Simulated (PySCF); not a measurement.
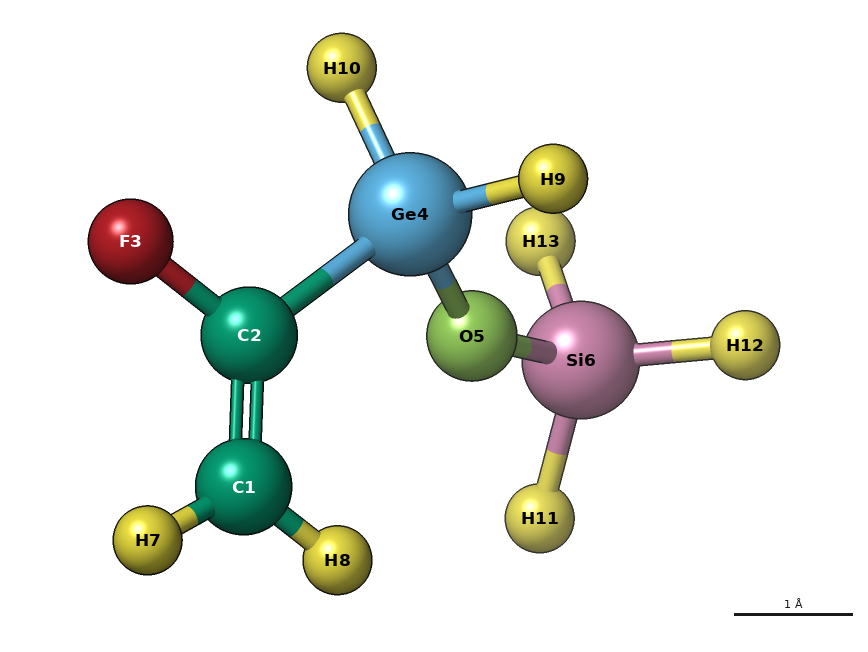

Geometry: an image of a reaction path computed with GFN2-xTB, not a minimum.

Estimate the angles C2–C1–H7, C2–C1–H8, C1–C2–F3, C1–C2–Ge4, F3–C2–Ge4, C2–Ge4–O5, C2–Ge4–H9, C2–Ge4–H10, O5–Ge4–H9, O5–Ge4–H10, Ge4–O5–Si6, O5–Si6–H11, O5–Si6–H12, O5–Si6–H13.

```csv
angle,degrees
C2–C1–H7,122.5
C2–C1–H8,119.1
C1–C2–F3,119.4
C1–C2–Ge4,129.3
F3–C2–Ge4,111.3
C2–Ge4–O5,104.7
C2–Ge4–H9,114.1
C2–Ge4–H10,110.9
O5–Ge4–H9,106.5
O5–Ge4–H10,108.7
Ge4–O5–Si6,148.2
O5–Si6–H11,102.3
O5–Si6–H12,108.7
O5–Si6–H13,109.2
```

Run time: the PBE0/pcSseg-1 NMR shielding run behind this (13 atoms in its input) took 28 s on one thread (processor not recorded).
